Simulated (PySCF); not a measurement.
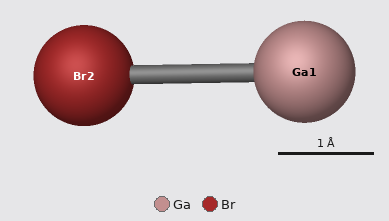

Figure 1. The input geometry (ball-and-stick view, seen at a tilt; atoms are numbered from 1 in the order of the input). Sticks mark near contacts.

**Single-point calculation, with input and output: GaBr**

GaBr, computed with CCSDT/STO-3G, RHF (PySCF 2.14.0).

The run did not end well. The geometry comes from this level: GFN2-xTB.

## Input (job.py)
```python
from pyscf import gto, scf, cc

mol = gto.M(
    atom='''
Ga   0.000000   0.000000   0.000000
Br   0.000000   0.000000   2.401950
''',
    max_memory=1860,
    verbose=3,
    basis='sto-3g',
    charge=0,
)

mf = scf.RHF(mol)
mf.conv_tol = 1e-10
mf.kernel()
if not mf.converged:
    mf = mf.newton().run(mf.mo_coeff, mf.mo_occ)

mycc = cc.CCSDT(mf, frozen=18)
mycc.kernel()
e_final = mycc.e_tot
print('E(%s) = %.9f' % ('CCSDT', e_final))
```

Run on 1 thread of Arm Neoverse V1, 24 GiB of memory available, shared host.

Command:
```bash
OMP_NUM_THREADS=1 python job.py
```

## What the program printed
```
converged SCF energy = -4445.53979965149
_make_eris_incore_RCCSDT
RCCSDT not converged
E(RCCSDT) = -4445.599960784035   E_corr = -0.06016113254008403
E_corr(same-spin) = -0.00736009199660576
E_corr(oppo-spin) = -0.0528010405434783
E(CCSDT) = -4445.599960784
```

## Outcome

```csv
quantity,value
outcome,not converged
total energy,−4445.599961 hartree
SCF energy,−4445.539800 hartree
correlation energy,−0.060161 hartree
basis functions,36
T1 diagnostic,0.042
HOMO of the SCF reference,−5.05 eV
LUMO of the SCF reference,4.45 eV
wall time,7.8 s
peak memory,0.11 GiB
```

The run did not converge. Its last values are not results. The record of the run, not the program, notes: large T1 diagnostic.
